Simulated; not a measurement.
# Cd on the Te site in CdTe: how the atoms around it move

Cd on the Te site in CdTe, a crystal with space group F4̄3m: neutral, in a supercell of 54 atoms. The atoms were relaxed with r²SCAN.

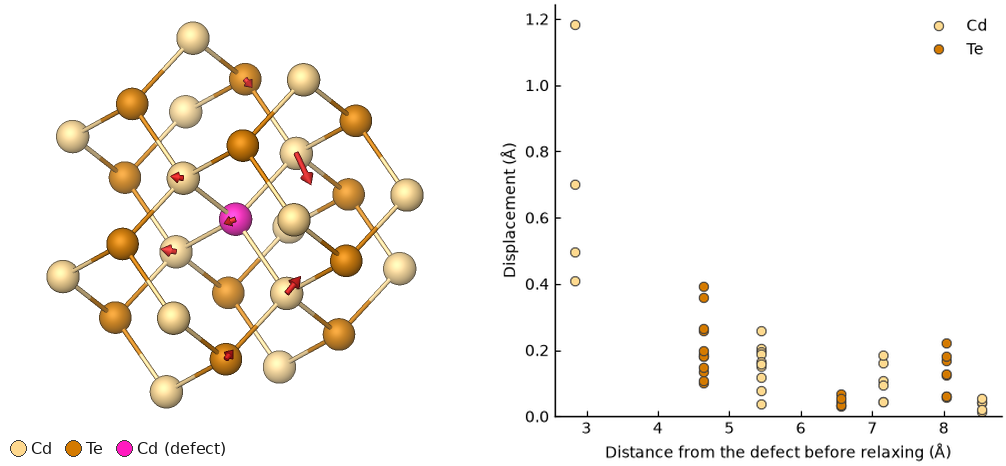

Left: the surroundings of the defect before relaxing, with arrows that show the displacements. Right: how far each other atom moves.

The nearest neighbours of the Cd atom are four Cd. Some of them move toward it and others away: Cd from 2.84 Å to 2.70–3.06 Å. Most of their motion is sideways: the closest two of them approach each other from 4.64 to 2.99 Å. Cd itself leaves the site's centre by 0.39 Å. The largest displacement of another atom is 1.18 Å; beyond 7.0 Å, half the shortest distance between a defect and its periodic image, no atom moves by more than 0.23 Å.

Run time: 45 s on 1 × NVIDIA GB200 (shared by up to 2 runs) with 32 threads of Arm Neoverse V2, shared host (relaxation of atoms, r2SCAN, Cd14Te13, 54 atoms, k-mesh 1×1×1, cutoff 500 eV).
